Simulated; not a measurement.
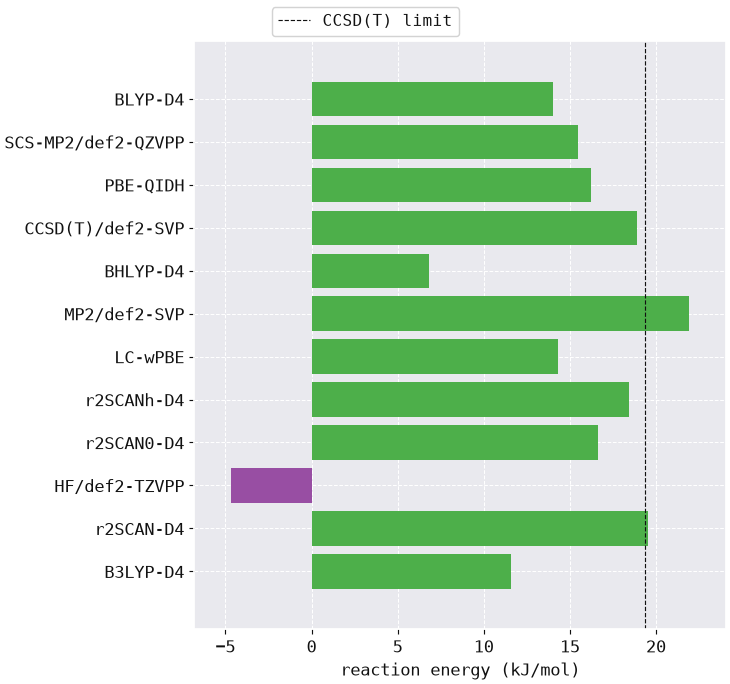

Electronic reaction energy of CH₄BBrO (COBBr) + BGeH₃ClF (F[B](Cl)[GeH3]) → CH₄B₂ClFO (COBB(F)Cl) + GeH₃Br ([GeH3][Br]) (SMILES in brackets) at several levels (functionals in def2-TZVPP unless a basis is named), isolated molecules at PBE0-D4 triple-zeta geometries, minima by their frequencies, no zero-point or thermal terms. The line is frozen-core CCSD(T) at the basis limit (MP2 extrapolated from triple and quadruple zeta, plus CCSD(T) less MP2 in a smaller set). PBE-QIDH holds a correlation term that converges slowly with the basis, so part of the distance to the limit is basis error. No dispersion term is added to PBE-QIDH and LC-wPBE. The distance of SCS-MP2/def2-QZVPP, CCSD(T)/def2-SVP and MP2/def2-SVP to the limit includes basis error.

> What range do the values span, the line included?

From −4.7 kJ/mol (HF/def2-TZVPP) to 21.9 kJ/mol (MP2/def2-SVP).

> Give the values.

| level | kJ/mol | less CCSD(T) limit |
| --- | --- | --- |
| BLYP-D4 | 14.0 | −5.3 |
| SCS-MP2/def2-QZVPP | 15.5 | −3.9 |
| PBE-QIDH | 16.2 | −3.1 |
| CCSD(T)/def2-SVP | 18.9 | −0.5 |
| BHLYP-D4 | 6.8 | −12.5 |
| MP2/def2-SVP | 21.9 | 2.6 |
| LC-wPBE | 14.3 | −5.0 |
| r2SCANh-D4 | 18.4 | −0.9 |
| r2SCAN0-D4 | 16.6 | −2.7 |
| HF/def2-TZVPP | −4.7 | −24.0 |
| r2SCAN-D4 | 19.6 | 0.2 |
| B3LYP-D4 | 11.6 | −7.7 |
| CCSD(T) limit | 19.3 | 0.0 |

Note: no scalar relativity up to krypton; outer-core shells are correlated without core-valence functions, which makes the correlated values less sure; one conformer of each flexible molecule.
